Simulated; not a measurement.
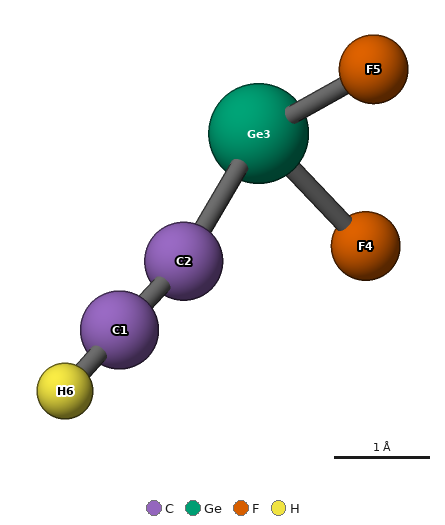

**Figure 1.** The structure as given in the input (ball-and-stick view, seen at a tilt; atoms are numbered from 1 in the order of the input). Sticks mark near contacts.

Single-point calculation of C2HF2Ge (charge −1)

- system: C2HF2Ge, charge −1
- method: B2PLYP/def2-SVP, RKS

The geometry was optimised with PBE0/def2-SVP.

The input:
```yaml
crystal:
  periodic: [false, false, false]
  atoms:
    - {symbol: C, position_ang: [-0.169521, 0.504367, 1.687963]}
    - {symbol: C, position_ang: [-0.163378, 0.215864, 0.495747]}
    - {symbol: Ge, position_ang: [-0.479609, -0.064801, -1.506273]}
    - {symbol: F, position_ang: [-0.191311, -1.849885, -1.462816]}
    - {symbol: F, position_ang: [1.202677, 0.383996, -1.996196]}
    - {symbol: H, position_ang: [-0.156859, 0.746559, 2.735375]}
basis:
  gaussian: {orbitals: def2-SVP}
total_charge: -1
magnetization: {spin_polarized: false, initial_magnetization: 0}
hamiltonian: {xc: {name: B2PLYP}}
correlation: {frozen_orbitals: {C: 1, F: 1, Ge: 9, H: 0}}
```

Launched with:
```bash
dft run molecule.yaml --threads 1 --pin off --max-ram 3480MiB --events-out events.jsonl --progress --plain --runs-dir runs
```

Log:
```
Functional definition: B2PLYP
  name "B2PLYP"
  parameter a = 0.53
  parameter c = 0.27
  exchange = (1 - a)*b88_x + a*exact_x
  correlation = (1 - c)*lyp_c + c*(mp2_os + mp2_ss)
910 factors; integrals over basis functions are off by at most 1.3e-3 eV
mean field evaluation 1: about -64004.8127 eV, gradient 2.7e1 eV
mean field evaluation 2: about -64004.9646 eV, gradient 2.7e1 eV
mean field evaluation 4: about -64006.7147 eV, gradient 4.7e0 eV
mean field evaluation 8: about -64006.7678 eV, gradient 6.1e-1 eV
mean field evaluation 16: about -64006.7686 eV, gradient 1.1e-4 eV
mean field -64006.76862783 eV, -2352.2053617266 hartree, gradient 6.5e-6 eV, S^2 0.000000; 0 other end points of the search recorded, 0 dependent functions left out
13 core orbitals not correlated: weight in the atoms' cores, before any rotation towards them, 1.000 or more for the frozen orbitals, at most 0.000 for the correlated occupied ones
reference -64006.76876375 eV, -2352.2053667218 hartree; 19, 19 occupied and 61, 61 virtual orbitals, 910 factors
second order -27.95653791 eV of doubles, -0.00000000 eV of singles
Total energy: -64014.31702899 eV, -2352.4827603528 hartree
```

Key numbers:

- outcome: converged
- total energy: −2352.482760 hartree
- SCF energy: −2352.205367 hartree
- basis functions: 93
- SCF solution under orbital rotations: stable
- hardware: 1 thread of Arm Neoverse V1, 24 GiB of memory available, shared host
- wall time: 5.4 s
- peak memory: 0.18 GiB
